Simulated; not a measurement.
# Zr₂CO₂: electron bands

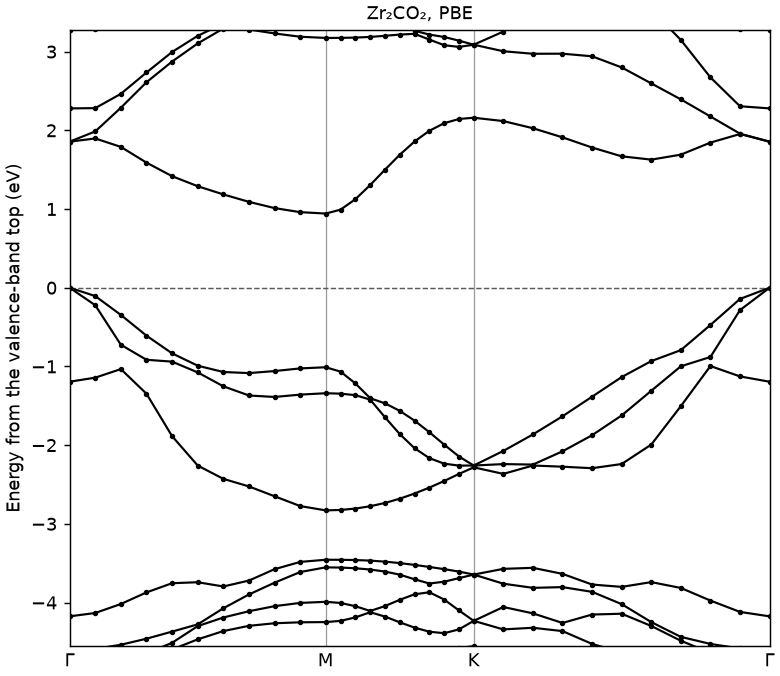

A single layer of Zr₂CO₂ with a hexagonal cell, 4.6 Å from its lowest to its highest nuclei; a = 3.292 Å in the plane. These bands were computed with PBE (a plane-wave cutoff of 420 eV and 6 × 6 × 1 k-points). Dots are the computed points. Zero is the top of the valence band.

Along this path the valence-band top lies at Γ and the conduction-band bottom at M. The gap between them is 0.94 eV and indirect; the smallest vertical gap is 1.86 eV, at Γ. The uppermost set of filled bands, three in number, spans 2.8 eV on these lines. PBE as a rule gives too small a gap, so the measured one is probably larger.

```
point  highest filled (eV)  lowest empty (eV)  difference (eV)
    Γ                 0.00               1.86             1.86
    M                −1.01               0.94             1.95
    K                −2.26               2.16             4.42
```

The run (SCF and bands, PBE, Zr2CO2, 5 atoms, k-mesh 6×6×1, cutoff 420 eV) took 2.5 s on 4 threads of Arm Neoverse V2, shared host.
